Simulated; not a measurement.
## Molecular dynamics, with input and output: C2H8B2Si (part 1 of 3)

System: C2H8B2Si.
Method: UKS PBE-D4/STO-3G.

It belongs to a series of runs on one base structure; here: dynamics from the start.

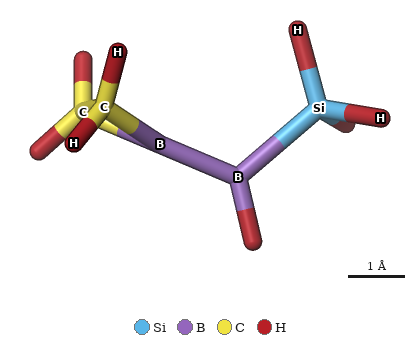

*The input geometry (stick view, seen at a tilt).*

Key numbers

- outcome: finished
- mean temperature over the second half: 1745 K
- trajectory: 208 steps, 104 fs
- ensemble: nvt_nose_hoover
- temperature in the input: 3000.0 K
- time step: 0.5 fs
- potential energy (last step): −11286.1108 eV
- mean-field energy (last step): −11285.8356 eV
- largest force (length of the vector) (last step): 5.476 eV/Å
- hardware: 1 thread of Arm Neoverse V1, 24 GiB of memory available, shared host
- wall time: 13 min
- peak memory: 0.12 GiB

So short a trajectory is not equilibrated. The temperature stays far from the 3000 K of the thermostat over the second half: the run isn't equilibrated.

Input
```yaml
crystal:
  periodic: [false, false, false]
  atoms:
    - { symbol: Si, position_ang: [-2.260374, -0.124087, 0.702261] }
    - { symbol: B, position_ang: [-0.587866, 0.921279, 0.738422] }
    - { symbol: B, position_ang: [0.648587, 0.351286, -0.011156] }
    - { symbol: C, position_ang: [1.463724, 0.117858, -1.341191] }
    - { symbol: C, position_ang: [1.900325, -0.605599, -0.077917] }
    - { symbol: H, position_ang: [-2.162634, -1.385766, -0.016355] }
    - { symbol: H, position_ang: [-2.688734, -0.421853, 2.064185] }
    - { symbol: H, position_ang: [-3.315587, 0.664299, 0.075759] }
    - { symbol: H, position_ang: [-0.615983, 1.942325, 1.331244] }
    - { symbol: H, position_ang: [2.092945, 0.941839, -1.716352] }
    - { symbol: H, position_ang: [0.987159, -0.468856, -2.144099] }
    - { symbol: H, position_ang: [2.828345, -0.274771, 0.41737] }
    - { symbol: H, position_ang: [1.73069, -1.692754, -0.007372] }
magnetization:
  spin_polarized: true
basis:
  gaussian: { orbitals: STO-3G }
hamiltonian:
  xc: pbe
  dispersion: d4
md:
  timestep: 0.5
  n_steps: 208
  ensemble: nvt_nose_hoover
  temperature: 3000.0
  initial_velocities: maxwell_boltzmann
  seed: 46030
  nose_hoover: { tau: 100.0, chain_length: 1 }
```

Launch command:
```bash
dft run input.yaml --threads 1 --pin off --max-ram 2048MiB --backend cpu --events-out ev --progress --plain --runs-dir out
```

Output
```
Engine: dft, aarch64-unknown-linux-gnu
Functional definition: PBE
  parameter kappa = 0.804
  parameter beta = 0.06672455060314922
  exchange = pbe_x(kappa = kappa, mu = beta*pi^2/3)
  correlation = pbe_c(beta = beta)
530 factors; integrals over basis functions are off by at most 4.7e-5 eV
mean field evaluation 1: about -11288.2856 eV, gradient 1.1e1 eV
mean field evaluation 2: about -11288.3495 eV, gradient 9.8e0 eV
mean field evaluation 4: about -11289.0671 eV, gradient 7.5e-1 eV
mean field evaluation 8: about -11288.9174 eV, gradient 8.9e-3 eV
mean field -11288.91737228 eV, -414.8600615283 hartree, gradient 5.2e-5 eV, S^2 0.000000; 0 other end points of the search recorded, 0 dependent functions left out
the calculation of the forces begins
reference -11288.91739918 eV, -414.8600625169 hartree; 22, 22 occupied and 15, 15 virtual orbitals, 530 factors
md step     0: t =     0.00 fs  T =  3000.0 K  F+E_penalty+E_count = -11289.16475046 eV  E_kin = 4.265580 eV  conserved = -11284.89917049 eV  (23 SCF iters)
these checks for a lower state are left out or cut short: starts, cluster_reference, orbital_swaps, neighbouring_geometries, increment
530 factors; integrals over basis functions are off by at most 4.6e-5 eV
mean field evaluation 16: about -11288.8026 eV, gradient 1.3e-1 eV
mean field -11288.80277174 eV, -414.8558500360 hartree, gradient 9.3e-6 eV, S^2 0.000000; 0 other end points of the search recorded, 0 dependent functions left out
the calculation of the forces begins
reference -11288.80279861 eV, -414.8558510234 hartree; 22, 22 occupied and 15, 15 virtual orbitals, 530 factors
md step     1: t =     0.50 fs  T =  2919.6 K  F+E_penalty+E_count = -11289.05020817 eV  E_kin = 4.151284 eV  conserved = -11284.89892525 eV  (26 SCF iters, 3 dispersion substeps)
[... from here on the SCF iterations and repeated set-up lines of each step are left out, up to the last step ...]
md step     2: t =     1.00 fs  T =  2692.5 K  F+E_penalty+E_count = -11288.72297489 eV  E_kin = 3.828299 eV  conserved = -11284.89468385 eV  (25 SCF iters, 3 dispersion substeps)
md step     3: t =     1.50 fs  T =  2369.5 K  F+E_penalty+E_count = -11288.25598687 eV  E_kin = 3.369114 eV  conserved = -11284.88690631 eV  (26 SCF iters, 3 dispersion substeps)
md step     4: t =     2.00 fs  T =  2036.5 K  F+E_penalty+E_count = -11287.77383499 eV  E_kin = 2.895594 eV  conserved = -11284.87832849 eV  (26 SCF iters, 3 dispersion substeps)
md step     5: t =     2.50 fs  T =  1783.7 K  F+E_penalty+E_count = -11287.40930428 eV  E_kin = 2.536139 eV  conserved = -11284.87334353 eV  (26 SCF iters, 3 dispersion substeps)
md step     6: t =     3.00 fs  T =  1662.9 K  F+E_penalty+E_count = -11287.23877138 eV  E_kin = 2.364475 eV  conserved = -11284.87460503 eV  (27 SCF iters, 3 dispersion substeps)
md step     7: t =     3.50 fs  T =  1662.9 K  F+E_penalty+E_count = -11287.24426717 eV  E_kin = 2.364377 eV  conserved = -11284.88037751 eV  (26 SCF iters, 3 dispersion substeps)
md step     8: t =     4.00 fs  T =  1724.5 K  F+E_penalty+E_count = -11287.33764378 eV  E_kin = 2.451931 eV  conserved = -11284.88643613 eV  (26 SCF iters, 3 dispersion substeps)
md step     9: t =     4.50 fs  T =  1781.2 K  F+E_penalty+E_count = -11287.42145615 eV  E_kin = 2.532557 eV  conserved = -11284.88991892 eV  (26 SCF iters, 3 dispersion substeps)
md step    10: t =     5.00 fs  T =  1789.4 K  F+E_penalty+E_count = -11287.43346469 eV  E_kin = 2.544268 eV  conserved = -11284.89057022 eV  (26 SCF iters, 3 dispersion substeps)
md step    11: t =     5.50 fs  T =  1734.8 K  F+E_penalty+E_count = -11287.35439913 eV  E_kin = 2.466693 eV  conserved = -11284.88948001 eV  (26 SCF iters, 3 dispersion substeps)
md step    12: t =     6.00 fs  T =  1624.0 K  F+E_penalty+E_count = -11287.19454109 eV  E_kin = 2.309136 eV  conserved = -11284.88761038 eV  (27 SCF iters, 3 dispersion substeps)
md step    13: t =     6.50 fs  T =  1475.1 K  F+E_penalty+E_count = -11286.97997322 eV  E_kin = 2.097333 eV  conserved = -11284.88529413 eV  (27 SCF iters, 3 dispersion substeps)
md step    14: t =     7.00 fs  T =  1313.2 K  F+E_penalty+E_count = -11286.74669790 eV  E_kin = 1.867243 eV  conserved = -11284.88256350 eV  (27 SCF iters, 3 dispersion substeps)
md step    15: t =     7.50 fs  T =  1168.9 K  F+E_penalty+E_count = -11286.53834427 eV  E_kin = 1.662063 eV  conserved = -11284.87984305 eV  (27 SCF iters, 3 dispersion substeps)
md step    16: t =     8.00 fs  T =  1071.7 K  F+E_penalty+E_count = -11286.39800043 eV  E_kin = 1.523811 eV  conserved = -11284.87820958 eV  (27 SCF iters, 3 dispersion substeps)
md step    17: t =     8.50 fs  T =  1039.1 K  F+E_penalty+E_count = -11286.35154788 eV  E_kin = 1.477512 eV  conserved = -11284.87853587 eV  (26 SCF iters, 3 dispersion substeps)
md step    18: t =     9.00 fs  T =  1068.9 K  F+E_penalty+E_count = -11286.39514015 eV  E_kin = 1.519787 eV  conserved = -11284.88038087 eV  (27 SCF iters, 3 dispersion substeps)
md step    19: t =     9.50 fs  T =  1142.9 K  F+E_penalty+E_count = -11286.50172257 eV  E_kin = 1.625028 eV  conserved = -11284.88232808 eV  (27 SCF iters, 3 dispersion substeps)
md step    20: t =    10.00 fs  T =  1241.0 K  F+E_penalty+E_count = -11286.64153581 eV  E_kin = 1.764475 eV  conserved = -11284.88339833 eV  (27 SCF iters, 3 dispersion substeps)
md step    21: t =    10.50 fs  T =  1350.7 K  F+E_penalty+E_count = -11286.79703116 eV  E_kin = 1.920513 eV  conserved = -11284.88367538 eV  (27 SCF iters, 3 dispersion substeps)
md step    22: t =    11.00 fs  T =  1467.8 K  F+E_penalty+E_count = -11286.96267940 eV  E_kin = 2.087003 eV  conserved = -11284.88378036 eV  (27 SCF iters, 3 dispersion substeps)
md step    23: t =    11.50 fs  T =  1590.3 K  F+E_penalty+E_count = -11287.13625175 eV  E_kin = 2.261248 eV  conserved = -11284.88419060 eV  (26 SCF iters, 3 dispersion substeps)
md step    24: t =    12.00 fs  T =  1713.9 K  F+E_penalty+E_count = -11287.31152203 eV  E_kin = 2.436898 eV  conserved = -11284.88503592 eV  (26 SCF iters, 3 dispersion substeps)
md step    25: t =    12.50 fs  T =  1829.7 K  F+E_penalty+E_count = -11287.47605228 eV  E_kin = 2.601615 eV  conserved = -11284.88621686 eV  (27 SCF iters, 3 dispersion substeps)
md step    26: t =    13.00 fs  T =  1925.9 K  F+E_penalty+E_count = -11287.61263231 eV  E_kin = 2.738394 eV  conserved = -11284.88751950 eV  (26 SCF iters, 3 dispersion substeps)
md step    27: t =    13.50 fs  T =  1989.5 K  F+E_penalty+E_count = -11287.70258087 eV  E_kin = 2.828817 eV  conserved = -11284.88865965 eV  (27 SCF iters, 3 dispersion substeps)
md step    28: t =    14.00 fs  T =  2009.8 K  F+E_penalty+E_count = -11287.73023754 eV  E_kin = 2.857598 eV  conserved = -11284.88923379 eV  (26 SCF iters, 3 dispersion substeps)
md step    29: t =    14.50 fs  T =  1982.5 K  F+E_penalty+E_count = -11287.68916403 eV  E_kin = 2.818830 eV  conserved = -11284.88866950 eV  (26 SCF iters, 3 dispersion substeps)
md step    30: t =    15.00 fs  T =  1915.6 K  F+E_penalty+E_count = -11287.59019837 eV  E_kin = 2.723716 eV  conserved = -11284.88656580 eV  (26 SCF iters, 3 dispersion substeps)
md step    31: t =    15.50 fs  T =  1831.5 K  F+E_penalty+E_count = -11287.46594132 eV  E_kin = 2.604183 eV  conserved = -11284.88357039 eV  (27 SCF iters, 3 dispersion substeps)
md step    32: t =    16.00 fs  T =  1760.0 K  F+E_penalty+E_count = -11287.36047029 eV  E_kin = 2.502442 eV  conserved = -11284.88154621 eV  (27 SCF iters, 3 dispersion substeps)
md step    33: t =    16.50 fs  T =  1720.8 K  F+E_penalty+E_count = -11287.30342631 eV  E_kin = 2.446697 eV  conserved = -11284.88195207 eV  (27 SCF iters, 5 dispersion substeps)
md step    34: t =    17.00 fs  T =  1711.6 K  F+E_penalty+E_count = -11287.29074426 eV  E_kin = 2.433705 eV  conserved = -11284.88399520 eV  (27 SCF iters, 5 dispersion substeps)
md step    35: t =    17.50 fs  T =  1715.3 K  F+E_penalty+E_count = -11287.29552432 eV  E_kin = 2.438850 eV  conserved = -11284.88541209 eV  (27 SCF iters, 5 dispersion substeps)
md step    36: t =    18.00 fs  T =  1718.7 K  F+E_penalty+E_count = -11287.29825170 eV  E_kin = 2.443729 eV  conserved = -11284.88509926 eV  (27 SCF iters, 5 dispersion substeps)
md step    37: t =    18.50 fs  T =  1723.0 K  F+E_penalty+E_count = -11287.30149691 eV  E_kin = 2.449802 eV  conserved = -11284.88416582 eV  (27 SCF iters, 5 dispersion substeps)
md step    38: t =    19.00 fs  T =  1733.7 K  F+E_penalty+E_count = -11287.31489501 eV  E_kin = 2.465032 eV  conserved = -11284.88428978 eV  (27 SCF iters, 5 dispersion substeps)
md step    39: t =    19.50 fs  T =  1746.3 K  F+E_penalty+E_count = -11287.33232515 eV  E_kin = 2.483001 eV  conserved = -11284.88577185 eV  (27 SCF iters, 5 dispersion substeps)
md step    40: t =    20.00 fs  T =  1743.8 K  F+E_penalty+E_count = -11287.32832192 eV  E_kin = 2.479390 eV  conserved = -11284.88745748 eV  (27 SCF iters, 5 dispersion substeps)
md step    41: t =    20.50 fs  T =  1707.1 K  F+E_penalty+E_count = -11287.27473092 eV  E_kin = 2.427200 eV  conserved = -11284.88816286 eV  (27 SCF iters, 5 dispersion substeps)
md step    42: t =    21.00 fs  T =  1627.3 K  F+E_penalty+E_count = -11287.15859199 eV  E_kin = 2.313788 eV  conserved = -11284.88752242 eV  (28 SCF iters, 5 dispersion substeps)
md step    43: t =    21.50 fs  T =  1510.1 K  F+E_penalty+E_count = -11286.98828538 eV  E_kin = 2.147134 eV  conserved = -11284.88588402 eV  (28 SCF iters, 5 dispersion substeps)
md step    44: t =    22.00 fs  T =  1372.4 K  F+E_penalty+E_count = -11286.78857477 eV  E_kin = 1.951361 eV  conserved = -11284.88384807 eV  (28 SCF iters, 5 dispersion substeps)
md step    45: t =    22.50 fs  T =  1236.3 K  F+E_penalty+E_count = -11286.59139317 eV  E_kin = 1.757909 eV  conserved = -11284.88188978 eV  (28 SCF iters, 5 dispersion substeps)
md step    46: t =    23.00 fs  T =  1123.9 K  F+E_penalty+E_count = -11286.42826256 eV  E_kin = 1.598076 eV  conserved = -11284.88024358 eV  (29 SCF iters, 5 dispersion substeps)
md step    47: t =    23.50 fs  T =  1054.1 K  F+E_penalty+E_count = -11286.32614946 eV  E_kin = 1.498743 eV  conserved = -11284.87903662 eV  (28 SCF iters, 5 dispersion substeps)
md step    48: t =    24.00 fs  T =  1040.6 K  F+E_penalty+E_count = -11286.30492493 eV  E_kin = 1.479654 eV  conserved = -11284.87846167 eV  (28 SCF iters, 5 dispersion substeps)
md step    49: t =    24.50 fs  T =  1090.2 K  F+E_penalty+E_count = -11286.37406995 eV  E_kin = 1.550118 eV  conserved = -11284.87878027 eV  (28 SCF iters, 5 dispersion substeps)
md step    50: t =    25.00 fs  T =  1199.1 K  F+E_penalty+E_count = -11286.52854059 eV  E_kin = 1.704977 eV  conserved = -11284.88020285 eV  (28 SCF iters, 5 dispersion substeps)
md step    51: t =    25.50 fs  T =  1351.5 K  F+E_penalty+E_count = -11286.74571754 eV  E_kin = 1.921667 eV  conserved = -11284.88276147 eV  (28 SCF iters, 5 dispersion substeps)
md step    52: t =    26.00 fs  T =  1519.5 K  F+E_penalty+E_count = -11286.98563970 eV  E_kin = 2.160574 eV  conserved = -11284.88616490 eV  (27 SCF iters, 5 dispersion substeps)
md step    53: t =    26.50 fs  T =  1667.3 K  F+E_penalty+E_count = -11287.19653015 eV  E_kin = 2.370660 eV  conserved = -11284.88967637 eV  (28 SCF iters, 5 dispersion substeps)
md step    54: t =    27.00 fs  T =  1759.4 K  F+E_penalty+E_count = -11287.32698469 eV  E_kin = 2.501593 eV  conserved = -11284.89216209 eV  (28 SCF iters, 5 dispersion substeps)
md step    55: t =    27.50 fs  T =  1773.1 K  F+E_penalty+E_count = -11287.34366927 eV  E_kin = 2.521134 eV  conserved = -11284.89241391 eV  (28 SCF iters, 5 dispersion substeps)
md step    56: t =    28.00 fs  T =  1710.7 K  F+E_penalty+E_count = -11287.24913539 eV  E_kin = 2.432360 eV  conserved = -11284.88977060 eV  (26 SCF iters, 5 dispersion substeps)
md step    57: t =    28.50 fs  T =  1604.5 K  F+E_penalty+E_count = -11287.09021060 eV  E_kin = 2.281425 eV  conserved = -11284.88479670 eV  (26 SCF iters, 5 dispersion substeps)
md step    58: t =    29.00 fs  T =  1509.8 K  F+E_penalty+E_count = -11286.94731653 eV  E_kin = 2.146726 eV  conserved = -11284.87948624 eV  (27 SCF iters, 5 dispersion substeps)
md step    59: t =    29.50 fs  T =  1482.7 K  F+E_penalty+E_count = -11286.90296789 eV  E_kin = 2.108121 eV  conserved = -11284.87656678 eV  (27 SCF iters, 5 dispersion substeps)
md step    60: t =    30.00 fs  T =  1552.7 K  F+E_penalty+E_count = -11287.00104950 eV  E_kin = 2.207786 eV  conserved = -11284.87790325 eV  (26 SCF iters, 5 dispersion substeps)
md step    61: t =    30.50 fs  T =  1706.1 K  F+E_penalty+E_count = -11287.22079844 eV  E_kin = 2.425905 eV  conserved = -11284.88272290 eV  (27 SCF iters, 5 dispersion substeps)
md step    62: t =    31.00 fs  T =  1893.5 K  F+E_penalty+E_count = -11287.48881101 eV  E_kin = 2.692262 eV  conserved = -11284.88795752 eV  (27 SCF iters, 5 dispersion substeps)
md step    63: t =    31.50 fs  T =  2058.8 K  F+E_penalty+E_count = -11287.72292832 eV  E_kin = 2.927362 eV  conserved = -11284.89095626 eV  (27 SCF iters, 5 dispersion substeps)
md step    64: t =    32.00 fs  T =  2165.9 K  F+E_penalty+E_count = -11287.87122446 eV  E_kin = 3.079636 eV  conserved = -11284.89128161 eV  (27 SCF iters, 5 dispersion substeps)
md step    65: t =    32.50 fs  T =  2204.7 K  F+E_penalty+E_count = -11287.92069059 eV  E_kin = 3.134837 eV  conserved = -11284.89004180 eV  (27 SCF iters, 5 dispersion substeps)
md step    66: t =    33.00 fs  T =  2182.8 K  F+E_penalty+E_count = -11287.88327760 eV  E_kin = 3.103623 eV  conserved = -11284.88839678 eV  (27 SCF iters, 5 dispersion substeps)
md step    67: t =    33.50 fs  T =  2113.9 K  F+E_penalty+E_count = -11287.77936258 eV  E_kin = 3.005665 eV  conserved = -11284.88694073 eV  (27 SCF iters, 5 dispersion substeps)
md step    68: t =    34.00 fs  T =  2011.8 K  F+E_penalty+E_count = -11287.62861416 eV  E_kin = 2.860430 eV  conserved = -11284.88579320 eV  (27 SCF iters, 5 dispersion substeps)
md step    69: t =    34.50 fs  T =  1888.1 K  F+E_penalty+E_count = -11287.44770502 eV  E_kin = 2.684638 eV  conserved = -11284.88484806 eV  (28 SCF iters, 5 dispersion substeps)
md step    70: t =    35.00 fs  T =  1753.5 K  F+E_penalty+E_count = -11287.25142498 eV  E_kin = 2.493231 eV  conserved = -11284.88391941 eV  (28 SCF iters, 5 dispersion substeps)
md step    71: t =    35.50 fs  T =  1618.5 K  F+E_penalty+E_count = -11287.05474440 eV  E_kin = 2.301287 eV  conserved = -11284.88288482 eV  (27 SCF iters, 5 dispersion substeps)
md step    72: t =    36.00 fs  T =  1494.6 K  F+E_penalty+E_count = -11286.87400651 eV  E_kin = 2.125060 eV  conserved = -11284.88184166 eV  (28 SCF iters, 5 dispersion substeps)
md step    73: t =    36.50 fs  T =  1392.9 K  F+E_penalty+E_count = -11286.72546003 eV  E_kin = 1.980501 eV  conserved = -11284.88112279 eV  (28 SCF iters, 5 dispersion substeps)
md step    74: t =    37.00 fs  T =  1321.6 K  F+E_penalty+E_count = -11286.62083676 eV  E_kin = 1.879138 eV  conserved = -11284.88098728 eV  (28 SCF iters, 5 dispersion substeps)
md step    75: t =    37.50 fs  T =  1283.7 K  F+E_penalty+E_count = -11286.56407765 eV  E_kin = 1.825192 eV  conserved = -11284.88122408 eV  (28 SCF iters, 5 dispersion substeps)
md step    76: t =    38.00 fs  T =  1278.9 K  F+E_penalty+E_count = -11286.55436920 eV  E_kin = 1.818442 eV  conserved = -11284.88131833 eV  (28 SCF iters, 5 dispersion substeps)
md step    77: t =    38.50 fs  T =  1308.0 K  F+E_penalty+E_count = -11286.59253394 eV  E_kin = 1.859826 eV  conserved = -11284.88123345 eV  (26 SCF iters, 5 dispersion substeps)
md step    78: t =    39.00 fs  T =  1371.7 K  F+E_penalty+E_count = -11286.68025434 eV  E_kin = 1.950354 eV  conserved = -11284.88172681 eV  (28 SCF iters, 5 dispersion substeps)
md step    79: t =    39.50 fs  T =  1463.7 K  F+E_penalty+E_count = -11286.80920380 eV  E_kin = 2.081117 eV  conserved = -11284.88345988 eV  (28 SCF iters, 5 dispersion substeps)
md step    80: t =    40.00 fs  T =  1565.2 K  F+E_penalty+E_count = -11286.95244205 eV  E_kin = 2.225545 eV  conserved = -11284.88611439 eV  (28 SCF iters, 5 dispersion substeps)
md step    81: t =    40.50 fs  T =  1648.7 K  F+E_penalty+E_count = -11287.06957515 eV  E_kin = 2.344158 eV  conserved = -11284.88876813 eV  (28 SCF iters, 5 dispersion substeps)
md step    82: t =    41.00 fs  T =  1686.6 K  F+E_penalty+E_count = -11287.12100711 eV  E_kin = 2.398093 eV  conserved = -11284.89060742 eV  (27 SCF iters, 5 dispersion substeps)
md step    83: t =    41.50 fs  T =  1661.8 K  F+E_penalty+E_count = -11287.08156247 eV  E_kin = 2.362817 eV  conserved = -11284.89085124 eV  (28 SCF iters, 5 dispersion substeps)
md step    84: t =    42.00 fs  T =  1576.2 K  F+E_penalty+E_count = -11286.95319613 eV  E_kin = 2.241105 eV  conserved = -11284.88851543 eV  (28 SCF iters, 5 dispersion substeps)
md step    85: t =    42.50 fs  T =  1459.7 K  F+E_penalty+E_count = -11286.77829160 eV  E_kin = 2.075559 eV  conserved = -11284.88325670 eV  (28 SCF iters, 5 dispersion substeps)
md step    86: t =    43.00 fs  T =  1370.3 K  F+E_penalty+E_count = -11286.64095462 eV  E_kin = 1.948325 eV  conserved = -11284.87702765 eV  (28 SCF iters, 5 dispersion substeps)
md step    87: t =    43.50 fs  T =  1370.9 K  F+E_penalty+E_count = -11286.63504933 eV  E_kin = 1.949252 eV  conserved = -11284.87399988 eV  (28 SCF iters, 5 dispersion substeps)
md step    88: t =    44.00 fs  T =  1491.1 K  F+E_penalty+E_count = -11286.80464021 eV  E_kin = 2.120159 eV  conserved = -11284.87671130 eV  (28 SCF iters, 5 dispersion substeps)
md step    89: t =    44.50 fs  T =  1703.7 K  F+E_penalty+E_count = -11287.10881068 eV  E_kin = 2.422464 eV  conserved = -11284.88312977 eV  (28 SCF iters, 5 dispersion substeps)
md step    90: t =    45.00 fs  T =  1943.0 K  F+E_penalty+E_count = -11287.44961636 eV  E_kin = 2.762667 eV  conserved = -11284.88898536 eV  (28 SCF iters, 5 dispersion substeps)
md step    91: t =    45.50 fs  T =  2144.0 K  F+E_penalty+E_count = -11287.73244797 eV  E_kin = 3.048449 eV  conserved = -11284.89197261 eV  (28 SCF iters, 5 dispersion substeps)
md step    92: t =    46.00 fs  T =  2268.3 K  F+E_penalty+E_count = -11287.90301051 eV  E_kin = 3.225181 eV  conserved = -11284.89225845 eV  (28 SCF iters, 5 dispersion substeps)
md step    93: t =    46.50 fs  T =  2305.7 K  F+E_penalty+E_count = -11287.94826007 eV  E_kin = 3.278411 eV  conserved = -11284.89101040 eV  (28 SCF iters, 5 dispersion substeps)
md step    94: t =    47.00 fs  T =  2264.7 K  F+E_penalty+E_count = -11287.88121214 eV  E_kin = 3.220047 eV  conserved = -11284.88909173 eV  (28 SCF iters, 5 dispersion substeps)
md step    95: t =    47.50 fs  T =  2163.2 K  F+E_penalty+E_count = -11287.72811059 eV  E_kin = 3.075750 eV  conserved = -11284.88688042 eV  (28 SCF iters, 5 dispersion substeps)
md step    96: t =    48.00 fs  T =  2024.3 K  F+E_penalty+E_count = -11287.52205632 eV  E_kin = 2.878336 eV  conserved = -11284.88451603 eV  (26 SCF iters, 5 dispersion substeps)
md step    97: t =    48.50 fs  T =  1873.8 K  F+E_penalty+E_count = -11287.29984488 eV  E_kin = 2.664312 eV  conserved = -11284.88221683 eV  (28 SCF iters, 5 dispersion substeps)
md step    98: t =    49.00 fs  T =  1736.6 K  F+E_penalty+E_count = -11287.09742427 eV  E_kin = 2.469220 eV  conserved = -11284.88038990 eV  (28 SCF iters, 5 dispersion substeps)
md step    99: t =    49.50 fs  T =  1632.3 K  F+E_penalty+E_count = -11286.94288736 eV  E_kin = 2.320880 eV  conserved = -11284.87937673 eV  (28 SCF iters, 5 dispersion substeps)
md step   100: t =    50.00 fs  T =  1571.7 K  F+E_penalty+E_count = -11286.85157368 eV  E_kin = 2.234754 eV  conserved = -11284.87917013 eV  (28 SCF iters, 5 dispersion substeps)
md step   101: t =    50.50 fs  T =  1557.3 K  F+E_penalty+E_count = -11286.82648871 eV  E_kin = 2.214196 eV  conserved = -11284.87956165 eV  (28 SCF iters, 5 dispersion substeps)
```
